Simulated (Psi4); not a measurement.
# PBE/6-31G(d) (spherical functions) run of C4H8Cl2 (1,2-dichlorobutane)

What is the energy change on altering one bond length of C4H8Cl2 (1,2-dichlorobutane) at PBE/6-31G* (spherical functions)? 

Program for the calculation: Psi4 1.11.

4 further runs of the same task are left out: 1 that didn't finish, 3 set aside as unsound or not needed. Runs told in other sessions of the task aren't counted.

## Step 1: The molecule

C4H8Cl2: 14 atoms, total charge 0, spin state singlet. SMILES: `CCC(Cl)CCl`. The coordinates come from a PBE0-D4/def2-TZVP relaxation. This is one conformer, not always the lowest.

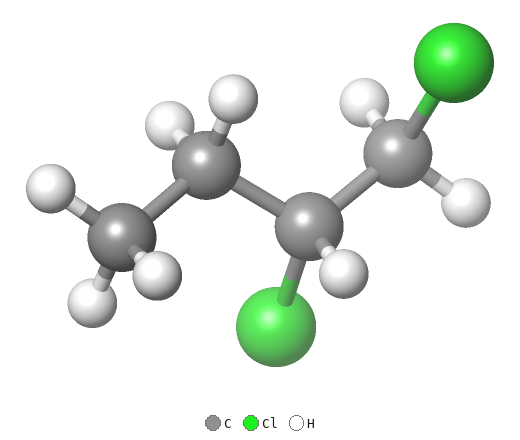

The structure, seen from a chosen angle (carbon grey, chlorine green, hydrogen white).

## Step 2: The energy at PBE/6-31G(d) (spherical functions)

job.json

```json
{
  "schema_name": "qcschema_input",
  "schema_version": 1,
  "molecule": {
    "schema_name": "qcschema_molecule",
    "schema_version": 2,
    "symbols": ["C", "C", "C", "Cl", "C", "Cl", "H", "H", "H", "H", "H", "H", "H", "H"],
    "geometry": [-3.64584861, 0.20305107, 0.64689105, -0.98791102, 1.0805643, 0.03078364, 0.91727306, -1.04307213, -0.15673388, 0.19003086, -3.06417201, -2.79471597, 3.6121359, -0.17153044, -0.55799833, 4.76031459, 1.46482121, 2.15647986, -4.92409716, 1.81323001, 0.81224208, -3.69135322, -0.82172851, 2.44041121, -4.38133002, -1.04766416, -0.81879943, -0.96468629, 2.14230692, -1.7450298, -0.30965052, 2.36312142, 1.50507237, 0.82293793, -2.26030142, 1.50620621, 4.86150943, -1.77424496, -0.86473867, 3.74071286, 1.11561871, -2.16010814],
    "molecular_charge": 0,
    "molecular_multiplicity": 1,
    "fix_symmetry": "c1"
  },
  "driver": "energy",
  "model": {
    "method": "pbe",
    "basis": "6-31G*"
  },
  "keywords": {
    "puream": true,
    "e_convergence": 1e-09,
    "d_convergence": 1e-08,
    "scf_type": "pk",
    "dft_radial_points": 99,
    "dft_spherical_points": 590
  }
}
```

Started as:

```sh
$ psi4 --qcschema job.json -n 1 --memory 2200MB
```

stdout:

```text
[...]
  Running in c1 symmetry.
[...]
  Nuclear repulsion =  361.142681093633030
[...]
  Multiplicity = 1
[...]
  Nalpha       = 33
  Nbeta        = 33
[...]
    Number of basis functions: 108
[...]
   @RKS iter   1: -1076.54988643071556    7.90724e-02   8.43097e-03 ADIIS/DIIS
[...]
   @RKS iter  12: -1077.00502493176759   -1.84173e-11   8.05726e-09 DIIS
[...]
    Orbital Energies [Eh]
    ---------------------
    Doubly Occupied:
       1A   -100.656823     2A   -100.654439     3A     -9.964647
       4A     -9.956996     5A     -9.901851     6A     -9.882577
       7A     -9.171980     8A     -9.169292     9A     -6.997579
      10A     -6.994648    11A     -6.985892    12A     -6.985532
      13A     -6.983319    14A     -6.983076    15A     -0.819978
      16A     -0.775212    17A     -0.705863    18A     -0.649596
      19A     -0.582959    20A     -0.532394    21A     -0.444202
      22A     -0.426522    23A     -0.418105    24A     -0.394942
      25A     -0.368560    26A     -0.351083    27A     -0.326666
      28A     -0.319478    29A     -0.306164    30A     -0.274883
      31A     -0.261794    32A     -0.260771    33A     -0.257469
[...]
  @RKS Final Energy: -1077.00502493176759
   => Energetics <=
    Nuclear Repulsion Energy =            361.1426810936330298
    One-Electron Energy =               -2199.5483491062459507
    Two-Electron Energy =                 842.0555279671480093
    DFT Exchange-Correlation Energy =     -80.6548848863025682
    Empirical Dispersion Energy =           0.0000000000000000
    VV10 Nonlocal Energy =                  0.0000000000000000
    Total Energy =                      -1077.0050249317675934
[...]
 Multipole Moments:
 ------------------------------------------------------------------------------------
     Multipole            Electronic (a.u.)      Nuclear  (a.u.)        Total (a.u.)
 ------------------------------------------------------------------------------------
 L = 1.  Multiply by 2.5417464519 to convert [e a0] to [Debye]
 Dipole X            :          8.5491756           -8.7774036           -0.2282280
 Dipole Y            :         -2.6516635            2.8090477            0.1573842
 Dipole Z            :         -1.1521336            1.1699109            0.0177773
 Magnitude           :                                                    0.2778018
[...]
```

The result, in JSON:

```text
{
 "driver": "energy",
 "model": {
  "method": "pbe",
  "basis": "6-31G*"
 },
 "success": true,
 "return_result": -1077.0050249317676,
 "properties": {
  "calcinfo_nbasis": 108,
  "calcinfo_nmo": 108,
  "calcinfo_nalpha": 33,
  "calcinfo_nbeta": 33,
  "calcinfo_natom": 14,
  "nuclear_repulsion_energy": 361.14268109363303,
  "return_energy": -1077.0050249317676,
  "scf_one_electron_energy": -2199.548349106246,
  "scf_two_electron_energy": 842.055527967148,
  "scf_xc_energy": -80.65488488630257,
  "scf_dipole_moment": [-0.2282279780842238, 0.15738417913466085, 0.017777289346947223],
  "scf_total_energy": -1077.0050249317676,
  "scf_iterations": 12
 }
}
```

Wall time 23 s (1 thread of AMD EPYC 9B45 (Zen 5), shared host); peak memory 0.99 GiB.

## Step 3: The distorted shape: energy and forces at PBE/6-31G(d) (spherical functions)

run.py

```python
import numpy as np
from ase.calculators.psi4 import Psi4
from ase import Atoms

mol = Atoms(['C', 'C', 'C', 'Cl', 'C', 'Cl', 'H', 'H', 'H', 'H', 'H', 'H', 'H', 'H'], positions=[
    [-1.734685, 0.438400, 0.730155],
    [-0.328165, 0.902760, 0.404125],
    [0.680015, -0.221020, 0.304895],
    [0.295175, -1.290540, -1.091065],
    [2.106075, 0.240180, 0.092555],
    [2.713665, 1.106100, 1.528995],
    [-2.411105, 1.290470, 0.817655],
    [-1.758765, -0.103890, 1.679245],
    [-2.318500, -0.554400, -0.433290],
    [-0.315875, 1.464610, -0.535595],
    [0.030755, 1.581460, 1.184285],
    [0.630095, -0.865150, 1.184885],
    [2.767215, -0.607940, -0.069765],
    [2.174115, 0.921310, -0.755245],
])
calc = Psi4(atoms=mol, method='pbe', basis='6-31G*', memory='2200MB', num_threads=1, charge=0, multiplicity=1, label='psi4-calc')
calc.psi4.set_options({'puream': True, 'e_convergence': 1e-09, 'd_convergence': 1e-08, 'scf_type': 'pk', 'dft_radial_points': 99, 'dft_spherical_points': 590})
mol.calc = calc

forces = mol.get_forces()
print(f'energy: {mol.get_potential_energy():.6f} eV')
print('forces / eV A^-1')
print(np.round(forces, 5))
```

Started as:

```sh
$ python run.py
```

psi4-calc.dat (excerpt; [...] marks lines left out):

```text
[...]
  Running in c1 symmetry.
[...]
  Nuclear repulsion =  359.520307555226964
[...]
  Multiplicity = 1
[...]
  Nalpha       = 33
  Nbeta        = 33
[...]
    Number of basis functions: 108
[...]
   @RKS iter   1: -1076.43651770847418    5.01100e-02   8.64696e-03 ADIIS/DIIS
[...]
   @RKS iter  13: -1076.93525932963257   -1.13687e-12   7.76054e-09 DIIS
[...]
  @RKS Final Energy: -1076.93525932963257
   => Energetics <=
    Nuclear Repulsion Energy =            359.5203075552269638
    One-Electron Energy =               -2196.2256069381928683
    Two-Electron Energy =                 840.2949840764024430
    DFT Exchange-Correlation Energy =     -80.5249440230690112
    Empirical Dispersion Energy =           0.0000000000000000
    VV10 Nonlocal Energy =                  0.0000000000000000
    Total Energy =                      -1076.9352593296325722
[...]
 Multipole Moments:
 ------------------------------------------------------------------------------------
     Multipole            Electronic (a.u.)      Nuclear  (a.u.)        Total (a.u.)
 ------------------------------------------------------------------------------------
[...]
  -Total Gradient:
     Atom            X                  Y                   Z
    ------   -----------------  -----------------  -----------------
       1        0.020677726218     0.036762880413     0.047267676510
       2        0.008897508216     0.007787575123     0.008339038881
       3       -0.000210714021     0.000472629226    -0.000584077478
       4        0.000277306847     0.007618885090     0.009797792082
       5       -0.000416039263     0.001153255934     0.001696846833
       6       -0.005109255872    -0.006572900165    -0.010324219898
       7        0.008276248224    -0.001019367689     0.006410577017
       8        0.003211931562     0.009943203442    -0.000458480659
       9       -0.029965941444    -0.052565612205    -0.062119858716
      10       -0.000187209486    -0.004483583070     0.005524627223
      11       -0.000502489073    -0.004952087952    -0.007455134569
      12        0.000264331885     0.003973987528    -0.006591236181
[...]
```

Standard output:

```text
energy: -29304.901065 eV
forces / eV A^-1
[[-1.06329 -1.89042 -2.4306 ]
 [-0.45753 -0.40045 -0.42881]
 [ 0.01084 -0.0243   0.03003]
 [-0.01426 -0.39178 -0.50382]
 [ 0.02139 -0.0593  -0.08726]
 [ 0.26273  0.33799  0.53089]
 [-0.42558  0.05242 -0.32965]
 [-0.16516 -0.5113   0.02358]
 [ 1.54091  2.70303  3.19433]
 [ 0.00963  0.23056 -0.28409]
 [ 0.02584  0.25465  0.38336]
 [-0.01359 -0.20435  0.33893]
 [ 0.24272 -0.31027 -0.09552]
 [ 0.0253   0.21345 -0.34146]]
```

Wall time 33 s (1 thread of AMD EPYC 9B45 (Zen 5), shared host); peak memory 1 GiB.

## Step 4: Results

At PBE/6-31G* (spherical functions):

| quantity | value |
| --- | --- |
| first shape: total energy | -1077.00502 Eh |
| first shape: dipole moment | 0.71 D |
| first shape: HOMO energy | -7.01 eV |
| first shape: LUMO energy | -0.67 eV |
| first shape: HOMO–LUMO gap | 6.33 eV |
| distorted shape: total energy | -1076.93526 Eh |
| distorted shape: dipole moment | 0.79 D |
| distorted shape: HOMO energy | -6.84 eV |
| distorted shape: LUMO energy | -0.75 eV |
| distorted shape: HOMO–LUMO gap | 6.08 eV |
| distorted shape: largest force on an atom | 4.459 eV/Å |
| energy change with the C1–H9 bond stretched from 1.091 to 1.637 Å | 1.898 eV |

With the C1–H9 bond stretched from 1.091 to 1.637 Å the energy rises by 1.90 eV (183 kJ/mol). The first shape isn't relaxed at this level, so the change isn't measured from a minimum.
